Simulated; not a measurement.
LiBiSe₂: molecular dynamics (part 1 of 2)

- system: LiBiSe₂ (4 atoms in the cell)
- method: DFT, r2SCAN, plane waves, PAW, no spin polarisation

The structure was built on a prototype by a generator; it need not be a known phase. The geometry comes from this level: r2SCAN. It belongs to a series of runs on one base structure; here: NVT, Langevin thermostat at 800 K. Figures and captions count atoms from 1; the log counts them from 0 in places.

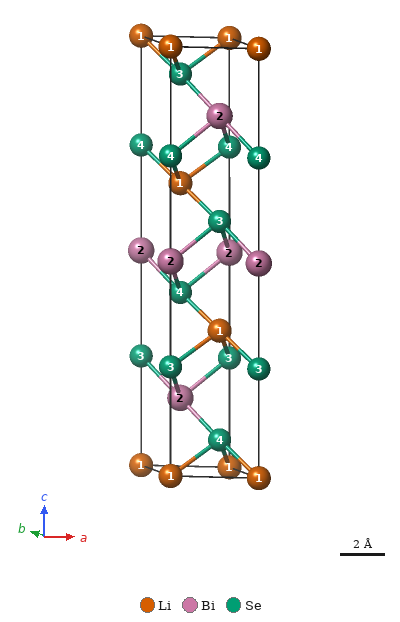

The structure as given in the input (ball-and-stick view of the cell 3 times as large as that of the calculation, set on its symmetry axes, seen at an oblique angle; atoms are numbered from 1 in the order of the input). An atom can appear more than once, as a periodic image. Near neighbours in the periodic cell (some may lie outside the picture): Li has 6 Se at 2.85 Å; Bi has 6 Se at 2.95 Å; Se has 3 Bi at 2.95 Å and 3 Li at 2.85 Å.

## The input
```yaml
crystal:
  lattice:
    - [2.0599089225, 1.1892889709, 6.6134011435]
    - [-2.0599089225, 1.1892889709, 6.6134011435]
    - [0.0, -2.3785779418, 6.6134011435]
  atoms:
    - { symbol: Li, position: [1.0, 0.0, 0.0] }
    - { symbol: Bi, position: [0.5, 0.5, 0.5] }
    - { symbol: Se, position: [0.2543314319, 0.2543314319, 0.2543314319] }
    - { symbol: Se, position: [0.7456685681, 0.7456685681, 0.7456685681] }
kpoints:
  mp_grid: { grid: [4, 4, 4] }
hamiltonian:
  xc: r2scan
scf:
  occupations: { method: fermi_dirac, width: 0.069 }
md:
  ensemble: nvt_langevin
  temperature: 800
  timestep: 1.0
  n_steps: 30
  initial_velocities: maxwell_boltzmann
  seed: 8971
```

Run as:
```bash
dft run input.yaml --threads 4 --pin off --max-ram 3686MiB --backend cpu --events-out ev --progress --plain --runs-dir out
```

## What the program printed
```
Warning: md: disabling space-group detection — thermal motion breaks the input geometry's symmetry, so no spatial operation reduces the k-mesh or symmetrises the density; time reversal is kept, so that k and −k are solved as one point where they differ and the mesh holds both, and exact exchange and, on two spinor components, a DFT+U term hold to it where the run has them: on two components no moment then forms, and a state that bears one, which a typed moment (crystal.atoms[].spin; refused beside efield: under a hybrid functional) reaches, can lie lower, under hf by electronvolts; crystal.symmetry.detect: false (a key that needs symmetry detection or time reversal refuses this as the deck is read) with time_reversal: false beside it drops time reversal too
basis.fft_grid_basis auto: the FFT boxes are laid along the combinations [[1, 0, -1], [0, 1, -1], [0, 0, 1]] of the cell's own vectors, 4.120, 4.120 and 7.028 Å long. The dense box has 32×32×54 points. Along the cell's own vectors, as sized, it would have 54×54×54, 2.85 times as many. Of the 12 symmetry operations that the crystal satisfies within crystal.symmetry.tolerance (time reversal apart; of a slab, those that keep its plane) the dense box along the cell's own vectors carries 12, and the one as laid loses 8 of those. basis.fft_grid_basis: typed keeps the cell's own vectors: state it where this run's energies or levels are differenced outside the engine with another run's, or held beside a run that keeps those vectors.
Engine: dft, aarch64-unknown-linux-gnu
Pseudopotentials: kind: paw
Pseudopotential: Li, paw, valence charge 3, recommended cutoff 500 eV (meta_gga), Li.paw
Pseudopotential: Bi, paw, valence charge 15, recommended cutoff 500 eV (meta_gga), Bi.paw
Pseudopotential: Se, paw, valence charge 16, recommended cutoff 500 eV (meta_gga), Se.paw
Functional definition: r2SCAN
  parameter k0 = 0.174
  parameter k1 = 0.065
  parameter a1 = 4.9479
  exchange = r2scan_x(k0 = k0, k1 = k1, a1 = a1)
  correlation = r2scan_c
Crystal: 4 atoms, lattice volume = 97.210 Å³
Basis set: ecut = 500 eV, 2467 PW (Γ), FFT grids on a1−a3, a2−a3, a3, exchange–correlation on 128×128×216 points (64 copies of the dense FFT grid, shifted against one another)
Bands: 30, of which v1, the nominal top of the filled ones, is band 25 counted from 1 (24 counted from 0)
Symmetry: 1 space group operations
k-points: 36 of 64 (time reversal used)
Non-local potential: Li, projectors of the file, l = 0: 3, l = 1: 2, l = 2: 1
Non-local potential: Bi, projectors of the file, l = 0: 2, l = 1: 2, l = 2: 2, l = 3: 2
Non-local potential: Se, projectors of the file, l = 0: 2, l = 1: 2, l = 2: 3, l = 3: 1
PAW form: soft (Blöchl's): semilocal exchange-correlation on the pseudo side does not see the compensation charge
PAW frozen core: Bi, regenerated for the run's functional (the file was generated under x = pbe(κ = 0.804, μ = 0.2195149727645171), c = pbe(β = 0.06672455060314922))
PAW frozen core: Se, regenerated for the run's functional (the file was generated under x = pbe(κ = 0.804, μ = 0.2195149727645171), c = pbe(β = 0.06672455060314922))
PAW one-centre angular grid: Li, 302 points (default); XC on 327 of its mesh's 2665 points in the sphere
PAW one-centre angular grid: Bi, 590 points (default); XC on 160 Gauss nodes
PAW one-centre angular grid: Se, 590 points (default); XC on 160 Gauss nodes
Initial density: superposition of atomic densities (neutral atoms: chi_scale 0, normalization atom), corrected by the library's trained network
Initial wavefunctions: pseudopotential atomic-orbital guess
Functional: x = r2scan, c = r2scan; τ floored in thin density (d = 2e-4 eV/Å³)
SCF iter   1: F=—  HF=-23575.686978 eV  |F-HF|=—  |Δ(HF+E_count)|=         —  Δρ=4.63e-3  dr2=4.48e-2  dr2_τ=9.60e-3  ethr=1.77e-3  ⟨swp⟩=6.3  Hψ=4766  notcnv=0
preconditioner: auto → Resta (q_TF=auto, 2.442 Å⁻¹)  ε∞=3.6  [insulator: Δε(μ)=1.417 eV  Ē_g=10.003 eV  σ=0.069 eV  W_gap=1.00  n_scr=28 (ndim 8)  ℏωp=16.0 eV  f_vac=0.003  D(μ)=0.00/eV (n_scr^D=0)  ε∞_Penn≈3.6]
SCF iter   2: F=—  HF=-23575.705091 eV  |F-HF|=—  |Δ(HF+E_count)|=   1.81e-2  Δρ=2.16e-3  dr2=5.45e-3  dr2_τ=3.08e-4  ethr=8.95e-5  ⟨swp⟩=2.0  Hψ=1865  notcnv=0  defer=9
SCF iter   3: F=—  HF=-23575.705400 eV  |F-HF|=—  |Δ(HF+E_count)|=   3.08e-4  Δρ=8.82e-4  dr2=9.38e-4  dr2_τ=1.80e-5  ethr=1.09e-5  ⟨swp⟩=2.4  Hψ=1935  notcnv=0  defer=9
SCF iter   4: F=—  HF=-23575.705541 eV  |F-HF|=—  |Δ(HF+E_count)|=   1.41e-4  Δρ=2.42e-4  dr2=5.16e-5  dr2_τ=1.91e-6  ethr=1.88e-6  ⟨swp⟩=2.0  Hψ=1380  notcnv=0  defer=9
SCF iter   5: F=—  HF=-23575.705557 eV  |F-HF|=—  |Δ(HF+E_count)|=   1.57e-5  Δρ=5.87e-5  dr2=3.89e-6  dr2_τ=8.42e-8  ethr=1.03e-7  ⟨swp⟩=2.0  Hψ=1949  notcnv=0  defer=9
SCF iter   6: F=—  HF=-23575.705559 eV  |F-HF|=—  |Δ(HF+E_count)|=   2.09e-6  Δρ=1.01e-5  dr2=1.22e-7  dr2_τ=1.77e-9  ethr=7.77e-9  ⟨swp⟩=2.0  Hψ=1611  notcnv=0  defer=9
SCF iter   7: F=—  HF=-23575.705559 eV  |F-HF|=—  |Δ(HF+E_count)|=   4.19e-8  Δρ=3.24e-6  dr2=1.35e-8  dr2_τ=2.13e-10  ethr=2.44e-10  ⟨swp⟩=2.0  Hψ=1971  notcnv=0  defer=9
SCF iter   8: F=-23575.705559 eV  HF=-23575.705559 eV  |F-HF|=1.02e-10  |Δ(HF+E_count)|=   3.06e-9  Δρ=7.72e-7  dr2=9.61e-10  dr2_τ=2.42e-11  ethr=8.00e-12  ⟨swp⟩=5.0  Hψ=3720  notcnv=0
SCF 1 converged in 8 iterations: F = -23575.705559 eV  dr2 = 9.61e-10
  greatest PAW one-centre occupation: 1.000 electrons in one spin orbital (limit 2), on the Se atom at site 3 (counted from 0), in its partial waves of l = 2
md step     0: t =     0.00 fs  T =   600.0 K  F+E_penalty+E_count = -23575.70555901 eV  E_kin = 0.310224 eV  (8 SCF iters)
Initial density: handed on by an earlier stage of this run
Initial wavefunctions: those handed on with the density
iter 1 solved again at ethr=4.98e-7 eV; its pass at ethr=3.10e-3 eV (dr2=2.49e-4 eV) is discarded
SCF iter   1: F=—  HF=-23575.705223 eV  |F-HF|=—  |Δ(HF+E_count)|=         —  Δρ=4.11e-4  dr2=2.43e-4  dr2_τ=2.34e-4  ethr=4.98e-7  ⟨swp⟩=2.5  Hψ=5096  notcnv=0
automatic band count: iteration 1 solves 29 bands in place of 30: the levels show a gap, and the empty bands left out lie too high to hold charge; the band table lists the bands solved (type scf.n_extra_bands for more)
preconditioner: auto → Resta (q_TF=auto, 2.442 Å⁻¹)  ε∞=4.0  [insulator: Δε(μ)=1.394 eV  Ē_g=9.289 eV  σ=0.069 eV  W_gap=1.00  n_scr=28 (ndim 8)  ℏωp=16.0 eV  f_vac=0.005  D(μ)=0.00/eV (n_scr^D=0)  ε∞_Penn≈4.0]
SCF iter   2: F=—  HF=-23575.705282 eV  |F-HF|=—  |Δ(HF+E_count)|=   5.93e-5  Δρ=2.12e-4  dr2=4.32e-5  dr2_τ=1.67e-6  ethr=4.86e-7  ⟨swp⟩=2.0  Hψ=1368  notcnv=0
SCF iter   3: F=—  HF=-23575.705279 eV  |F-HF|=—  |Δ(HF+E_count)|=   3.07e-6  Δρ=6.55e-5  dr2=5.63e-6  dr2_τ=1.72e-7  ethr=8.64e-8  ⟨swp⟩=3.0  Hψ=1971  notcnv=0
SCF iter   4: F=—  HF=-23575.705276 eV  |F-HF|=—  |Δ(HF+E_count)|=   3.18e-6  Δρ=2.11e-5  dr2=6.31e-7  dr2_τ=9.35e-9  ethr=1.13e-8  ⟨swp⟩=2.0  Hψ=1944  notcnv=0
SCF iter   5: F=—  HF=-23575.705281 eV  |F-HF|=—  |Δ(HF+E_count)|=   4.59e-6  Δρ=8.25e-6  dr2=5.81e-8  dr2_τ=2.13e-9  ethr=1.26e-9  ⟨swp⟩=3.0  Hψ=1911  notcnv=0
SCF iter   6: F=—  HF=-23575.705281 eV  |F-HF|=—  |Δ(HF+E_count)|=   3.93e-8  Δρ=2.43e-6  dr2=7.06e-9  dr2_τ=2.12e-10  ethr=1.16e-10  ⟨swp⟩=2.0  Hψ=1584  notcnv=0
SCF iter   7: F=-23575.705281 eV  HF=-23575.705281 eV  |F-HF|=2.04e-10  |Δ(HF+E_count)|=   2.77e-9  Δρ=4.92e-7  dr2=2.34e-10  dr2_τ=7.13e-12  ethr=8.00e-12  ⟨swp⟩=4.3  Hψ=3514  notcnv=0
SCF 2 converged in 7 iterations: F = -23575.705281 eV  dr2 = 2.34e-10
  greatest PAW one-centre occupation: 1.000 electrons in one spin orbital (limit 2), on the Se atom at site 2 (counted from 0), in its partial waves of l = 2
md step     1: t =     1.00 fs  T =   598.7 K  F+E_penalty+E_count = -23575.70528055 eV  E_kin = 0.309540 eV  (7 SCF iters)
[... from here on the SCF iterations and repeated set-up lines of each step are left out, up to the last step ...]
SCF 3 converged in 7 iterations: F = -23575.704647 eV  dr2 = 2.94e-10
md step     2: t =     2.00 fs  T =   590.5 K  F+E_penalty+E_count = -23575.70464680 eV  E_kin = 0.305299 eV  (7 SCF iters)
SCF 4 converged in 7 iterations: F = -23575.703728 eV  dr2 = 2.76e-10
md step     3: t =     3.00 fs  T =   491.5 K  F+E_penalty+E_count = -23575.70372753 eV  E_kin = 0.254100 eV  (7 SCF iters)
SCF 5 converged in 7 iterations: F = -23575.702508 eV  dr2 = 2.58e-10
md step     4: t =     4.00 fs  T =   553.8 K  F+E_penalty+E_count = -23575.70250784 eV  E_kin = 0.286339 eV  (7 SCF iters)
SCF 6 converged in 4 iterations: F = -23575.700928 eV  dr2 = 2.82e-9
md step     5: t =     5.00 fs  T =   535.3 K  F+E_penalty+E_count = -23575.70092833 eV  E_kin = 0.276768 eV  (4 SCF iters)
SCF 7 converged in 5 iterations: F = -23575.698946 eV  dr2 = 3.52e-10
md step     6: t =     6.00 fs  T =   574.6 K  F+E_penalty+E_count = -23575.69894618 eV  E_kin = 0.297107 eV  (5 SCF iters)
SCF 8 converged in 5 iterations: F = -23575.696665 eV  dr2 = 8.11e-10
md step     7: t =     7.00 fs  T =   476.5 K  F+E_penalty+E_count = -23575.69666544 eV  E_kin = 0.246369 eV  (5 SCF iters)
SCF 9 converged in 4 iterations: F = -23575.694266 eV  dr2 = 2.30e-9
md step     8: t =     8.00 fs  T =   461.0 K  F+E_penalty+E_count = -23575.69426556 eV  E_kin = 0.238368 eV  (4 SCF iters)
SCF 10 converged in 4 iterations: F = -23575.691535 eV  dr2 = 1.02e-9
md step     9: t =     9.00 fs  T =   506.9 K  F+E_penalty+E_count = -23575.69153466 eV  E_kin = 0.262071 eV  (4 SCF iters)
SCF 11 converged in 7 iterations: F = -23575.688503 eV  dr2 = 1.55e-10
md step    10: t =    10.00 fs  T =   447.7 K  F+E_penalty+E_count = -23575.68850338 eV  E_kin = 0.231472 eV  (7 SCF iters)
SCF 12 converged in 5 iterations: F = -23575.685165 eV  dr2 = 1.44e-9
md step    11: t =    11.00 fs  T =   483.6 K  F+E_penalty+E_count = -23575.68516525 eV  E_kin = 0.250036 eV  (5 SCF iters)
SCF 13 converged in 4 iterations: F = -23575.681492 eV  dr2 = 6.97e-10
md step    12: t =    12.00 fs  T =   478.8 K  F+E_penalty+E_count = -23575.68149208 eV  E_kin = 0.247568 eV  (4 SCF iters)
SCF 14 converged in 4 iterations: F = -23575.677650 eV  dr2 = 1.97e-9
md step    13: t =    13.00 fs  T =   457.0 K  F+E_penalty+E_count = -23575.67765044 eV  E_kin = 0.236283 eV  (4 SCF iters)
SCF 15 converged in 5 iterations: F = -23575.673695 eV  dr2 = 5.56e-10
md step    14: t =    14.00 fs  T =   404.1 K  F+E_penalty+E_count = -23575.67369525 eV  E_kin = 0.208926 eV  (5 SCF iters)
SCF 16 converged in 4 iterations: F = -23575.669743 eV  dr2 = 1.20e-9
md step    15: t =    15.00 fs  T =   377.6 K  F+E_penalty+E_count = -23575.66974270 eV  E_kin = 0.195227 eV  (4 SCF iters)
SCF 17 converged in 3 iterations: F = -23575.665581 eV  dr2 = 3.19e-9
md step    16: t =    16.00 fs  T =   425.7 K  F+E_penalty+E_count = -23575.66558114 eV  E_kin = 0.220128 eV  (3 SCF iters)
SCF 18 converged in 5 iterations: F = -23575.661063 eV  dr2 = 6.94e-10
md step    17: t =    17.00 fs  T =   491.3 K  F+E_penalty+E_count = -23575.66106295 eV  E_kin = 0.254032 eV  (5 SCF iters)
SCF 19 converged in 4 iterations: F = -23575.656373 eV  dr2 = 1.94e-9
md step    18: t =    18.00 fs  T =   454.7 K  F+E_penalty+E_count = -23575.65637302 eV  E_kin = 0.235108 eV  (4 SCF iters)
SCF 20 converged in 4 iterations: F = -23575.651717 eV  dr2 = 1.02e-9
md step    19: t =    19.00 fs  T =   398.9 K  F+E_penalty+E_count = -23575.65171671 eV  E_kin = 0.206238 eV  (4 SCF iters)
SCF 21 converged in 7 iterations: F = -23575.646835 eV  dr2 = 1.23e-10
md step    20: t =    20.00 fs  T =   513.4 K  F+E_penalty+E_count = -23575.64683454 eV  E_kin = 0.265470 eV  (7 SCF iters)
SCF 22 converged in 4 iterations: F = -23575.641596 eV  dr2 = 1.67e-9
md step    21: t =    21.00 fs  T =   499.6 K  F+E_penalty+E_count = -23575.64159600 eV  E_kin = 0.258300 eV  (4 SCF iters)
SCF 23 converged in 4 iterations: F = -23575.636210 eV  dr2 = 3.54e-9
md step    22: t =    22.00 fs  T =   520.1 K  F+E_penalty+E_count = -23575.63620961 eV  E_kin = 0.268914 eV  (4 SCF iters)
SCF 24 converged in 5 iterations: F = -23575.630873 eV  dr2 = 3.27e-10
md step    23: t =    23.00 fs  T =   526.2 K  F+E_penalty+E_count = -23575.63087326 eV  E_kin = 0.272061 eV  (5 SCF iters)
SCF 25 converged in 4 iterations: F = -23575.625667 eV  dr2 = 1.57e-9
md step    24: t =    24.00 fs  T =   506.2 K  F+E_penalty+E_count = -23575.62566704 eV  E_kin = 0.261727 eV  (4 SCF iters)
SCF 26 converged in 4 iterations: F = -23575.619947 eV  dr2 = 1.54e-9
md step    25: t =    25.00 fs  T =   560.9 K  F+E_penalty+E_count = -23575.61994734 eV  E_kin = 0.289987 eV  (4 SCF iters)
SCF 27 converged in 4 iterations: F = -23575.613540 eV  dr2 = 3.68e-9
md step    26: t =    26.00 fs  T =   573.3 K  F+E_penalty+E_count = -23575.61354011 eV  E_kin = 0.296421 eV  (4 SCF iters)
SCF 28 converged in 4 iterations: F = -23575.606616 eV  dr2 = 3.19e-9
md step    27: t =    27.00 fs  T =   586.1 K  F+E_penalty+E_count = -23575.60661602 eV  E_kin = 0.303033 eV  (4 SCF iters)
SCF 29 converged in 5 iterations: F = -23575.599004 eV  dr2 = 1.30e-10
md step    28: t =    28.00 fs  T =   632.8 K  F+E_penalty+E_count = -23575.59900407 eV  E_kin = 0.327206 eV  (5 SCF iters)
SCF 30 converged in 4 iterations: F = -23575.591311 eV  dr2 = 5.45e-10
md step    29: t =    29.00 fs  T =   554.6 K  F+E_penalty+E_count = -23575.59131109 eV  E_kin = 0.286747 eV  (4 SCF iters)
iter 1 solved again at ethr=3.64e-7 eV; its pass at ethr=3.10e-3 eV (dr2=1.82e-4 eV) is discarded
SCF iter   1: F=—  HF=-23575.584003 eV  |F-HF|=—  |Δ(HF+E_count)|=         —  Δρ=3.84e-4  dr2=1.81e-4  dr2_τ=3.82e-4  ethr=3.64e-7  ⟨swp⟩=2.6  Hψ=5937  notcnv=0
preconditioner: auto → Resta (q_TF=auto, 2.442 Å⁻¹)  ε∞=3.5  [insulator: Δε(μ)=1.489 eV  Ē_g=10.040 eV  σ=0.069 eV  W_gap=1.00  n_scr=28 (ndim 8)  ℏωp=16.0 eV  f_vac=0.009  D(μ)=0.00/eV (n_scr^D=0)  ε∞_Penn≈3.5]
SCF iter   2: F=—  HF=-23575.584321 eV  |F-HF|=—  |Δ(HF+E_count)|=   3.18e-4  Δρ=2.01e-4  dr2=4.07e-5  dr2_τ=2.20e-6  ethr=3.63e-7  ⟨swp⟩=2.0  Hψ=1800  notcnv=0
SCF iter   3: F=—  HF=-23575.584320 eV  |F-HF|=—  |Δ(HF+E_count)|=   5.48e-7  Δρ=6.35e-5  dr2=4.52e-6  dr2_τ=1.77e-7  ethr=8.13e-8  ⟨swp⟩=2.9  Hψ=1956  notcnv=0
SCF iter   4: F=—  HF=-23575.584320 eV  |F-HF|=—  |Δ(HF+E_count)|=   2.34e-7  Δρ=1.78e-5  dr2=4.10e-7  dr2_τ=9.23e-9  ethr=9.03e-9  ⟨swp⟩=3.0  Hψ=1980  notcnv=0
SCF iter   5: F=—  HF=-23575.584320 eV  |F-HF|=—  |Δ(HF+E_count)|=   1.32e-7  Δρ=7.57e-6  dr2=7.33e-8  dr2_τ=3.49e-9  ethr=8.19e-10  ⟨swp⟩=2.2  Hψ=1905  notcnv=0
SCF iter   6: F=—  HF=-23575.584320 eV  |F-HF|=—  |Δ(HF+E_count)|=   1.48e-8  Δρ=3.38e-6  dr2=1.19e-8  dr2_τ=5.99e-10  ethr=1.47e-10  ⟨swp⟩=2.0  Hψ=1980  notcnv=0
SCF iter   7: F=-23575.584320 eV  HF=-23575.584320 eV  |F-HF|=3.64e-10  |Δ(HF+E_count)|=   6.66e-9  Δρ=6.15e-7  dr2=3.66e-10  dr2_τ=1.17e-11  ethr=8.00e-12  ⟨swp⟩=4.8  Hψ=3615  notcnv=0
SCF 31 converged in 7 iterations: F = -23575.584320 eV  dr2 = 3.66e-10
md step    30: t =    30.00 fs  T =   412.5 K  F+E_penalty+E_count = -23575.58432024 eV  E_kin = 0.213279 eV  (7 SCF iters)
iter 1 solved again at ethr=1.00e-12 eV; its pass at ethr=3.10e-3 eV (dr2=3.67e-10 eV) is discarded
SCF iter   1: F=—  HF=-23575.584320 eV  |F-HF|=—  |Δ(HF+E_count)|=         —  Δρ=6.15e-7  dr2=3.66e-10  dr2_τ=1.17e-11  ethr=1.00e-12  ⟨swp⟩=2.0  Hψ=4750  notcnv=0
preconditioner: auto → Resta (q_TF=auto, 2.442 Å⁻¹)  ε∞=3.5  [insulator: Δε(μ)=1.488 eV  Ē_g=10.040 eV  σ=0.069 eV  W_gap=1.00  n_scr=28 (ndim 8)  ℏωp=16.0 eV  f_vac=0.009  D(μ)=0.00/eV (n_scr^D=0)  ε∞_Penn≈3.5]
SCF iter   2: F=-23575.584320 eV  HF=-23575.584320 eV  |F-HF|=1.89e-10  |Δ(HF+E_count)|=  2.44e-10  Δρ=3.95e-7  dr2=1.62e-10  dr2_τ=4.28e-12  ethr=1.00e-12  ⟨swp⟩=3.0  Hψ=2619  notcnv=0
SCF 32 converged in 2 iterations: F = -23575.584320 eV  dr2 = 1.62e-10
```

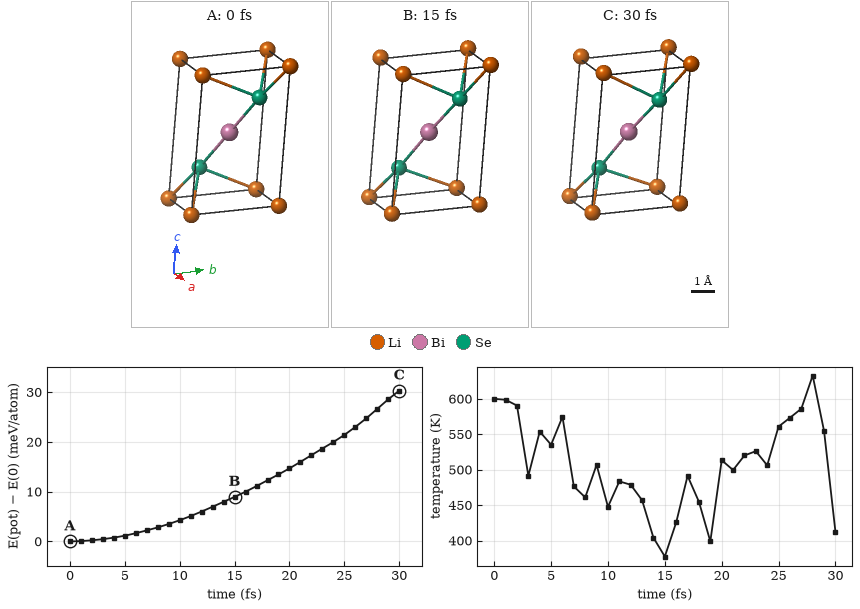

Frames of the molecular dynamics (ball-and-stick, reduced simulation cell, seen slightly off an axis) above the curves, on which the letters mark them. The trajectory kept here has 31 frames over 30 fs. The temperature starts at 600 K, ranges from 378 to 633 K and averages 502 K over the second half. The potential energy ends 30.3 meV/atom above its first value. With the common drift removed, the root-mean-square displacement is 0.13 Å.

```
SCF converged after 2 iterations
Free energy (F): -23575.584320 eV
Harris-Foulkes:  -23575.584320 eV  (|F-HF|=1.89e-10)
Internal energy: -23575.584317 eV  (E = F + TS)
E sigma→0 (E₀):  -23575.584318 eV
Entropy (-TS):   -0.000003 eV (-0.001 meV/atom)
Fermi energy:    8.102867 eV
--- Per-component energies (eV) ---
  E_band       = -1008.603084
  E_kinetic    = 561.026751
  E_local      = -6884.143605  (includes V_loc(G=0)·N_el)
  E_nonlocal   = -660.922784
  E_hartree    = 3117.756462
  E_xc         = -350.268720
  E_vxc        = -385.789758  (∫ρ·V_xc dr)
  E_paw        = -14559.348319  (= ΣΔE_a)
  E_vpaw       = 103.622983  (= ΣTr[D̂ρ^β])
  E_aug_tail   = -0.000792  (compensation charges beyond the density's cutoff)
  E_vtau       = 22.091200  (kinetic-family band-sum trace: ∫τ·v_τ [+ j·A + Jᵃ·Aᵃ] dr)
  E_ewald      = -4797.029317
  E_core_change = -2.653993  (= ΣΔE_core)
  E_smearing   = -0.000003  (= −TS)
  E_closure    = 0.000000  (closes the sum)
  Σ components = -23575.584320   (vs F -23575.584320, Δ=0.00e0)
--- Forces (eV/Å), atoms counted from 1 ---
  atom   1  Li     0.02394156     0.02776925     0.06317557
  atom   2  Bi    -0.02164156    -0.11398725    -0.65404837
  atom   3  Se    -0.23421829     0.56033283     0.86712557
  atom   4  Se     0.23190771    -0.47412440    -0.27624184
  max |Σ_I F_I| component: 1.09e-5 eV/Å
--- MD trajectory: 30 steps, t = 0.0 → 30.0 fs ---
  final state: T = 412.5 K   F+E_penalty+E_count = -23575.58432024 eV   E_kin = 0.213279 eV
```

## File md.tsv
```
# step	time_fs	lagrangian_ev	e_kin_ev	conserved_ev	temperature_k	n_scf	instantaneous_pressure_gpa	pulay_correction_pressure_gpa	volume_ang3	basis_selection	selection_volumetric_strain	selection_max_deviatoric_strain	pulay_correction_read	pulay_correction_kernel_widenings	a_ang	b_ang	c_ang	alpha_deg	beta_deg	gamma_deg	quantum_kinetic_energy_ev	gyration_radius_ang	target_temperature_k	e_deformation_potential
0	0.000000	-2.3575705559e4	3.1022399744e-1	nan	600.0000	8	nan	nan	nan	nan	nan	nan	nan	nan	nan	nan	nan	nan	nan	nan	nan	nan	nan	0.0000000000e0
1	1.000000	-2.3575705281e4	3.0953959855e-1	nan	598.6763	7	nan	nan	nan	nan	nan	nan	nan	nan	nan	nan	nan	nan	nan	nan	nan	nan	nan	0.0000000000e0
2	2.000000	-2.3575704647e4	3.0529942858e-1	nan	590.4755	7	nan	nan	nan	nan	nan	nan	nan	nan	nan	nan	nan	nan	nan	nan	nan	nan	nan	0.0000000000e0
3	3.000000	-2.3575703728e4	2.5410000426e-1	nan	491.4514	7	nan	nan	nan	nan	nan	nan	nan	nan	nan	nan	nan	nan	nan	nan	nan	nan	nan	0.0000000000e0
4	4.000000	-2.3575702508e4	2.8633932495e-1	nan	553.8050	7	nan	nan	nan	nan	nan	nan	nan	nan	nan	nan	nan	nan	nan	nan	nan	nan	nan	0.0000000000e0
5	5.000000	-2.3575700928e4	2.7676774534e-1	nan	535.2927	4	nan	nan	nan	nan	nan	nan	nan	nan	nan	nan	nan	nan	nan	nan	nan	nan	nan	0.0000000000e0
6	6.000000	-2.3575698946e4	2.9710698801e-1	nan	574.6306	5	nan	nan	nan	nan	nan	nan	nan	nan	nan	nan	nan	nan	nan	nan	nan	nan	nan	0.0000000000e0
7	7.000000	-2.3575696665e4	2.4636945088e-1	nan	476.4998	5	nan	nan	nan	nan	nan	nan	nan	nan	nan	nan	nan	nan	nan	nan	nan	nan	nan	0.0000000000e0
8	8.000000	-2.3575694266e4	2.3836839563e-1	nan	461.0251	4	nan	nan	nan	nan	nan	nan	nan	nan	nan	nan	nan	nan	nan	nan	nan	nan	nan	0.0000000000e0
9	9.000000	-2.3575691535e4	2.6207081087e-1	nan	506.8676	4	nan	nan	nan	nan	nan	nan	nan	nan	nan	nan	nan	nan	nan	nan	nan	nan	nan	0.0000000000e0
```

Timing: the r2SCAN dynamics run behind this (4 atoms in its input) needed 2.3 min of wall time on 4 threads of Arm Neoverse V2, with a peak memory of 0.7 GiB. The host was shared, so the time is rough. The program was a development build.
